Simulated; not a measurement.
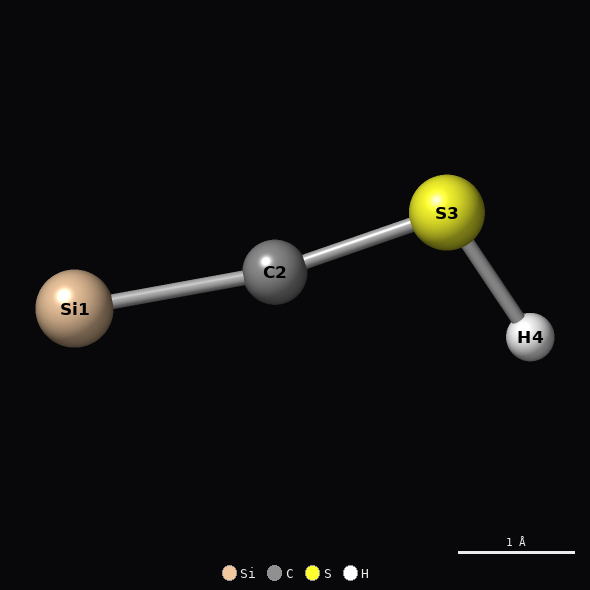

The species has charge +1 and is a spin singlet. The computed structure is the end point of a PBE0-D4/def2-TZVP optimisation. No frequency run is at hand to confirm it as a minimum.

Q: How are the neighbours of atom 3 arranged?

A: S3 has 2 neighbours (C2 at 1.57, H4 at 1.37 Å); the arrangement is bent.

Q: Which bond is the longest?

A: Si1–C2, 1.758 Å.

Run time: the PBE0-D4/def2-TZVP run behind this (4 atoms in its input) took 10 s of wall time on 2 threads of Arm Neoverse V1. The host was shared with other jobs. The program was a development build.
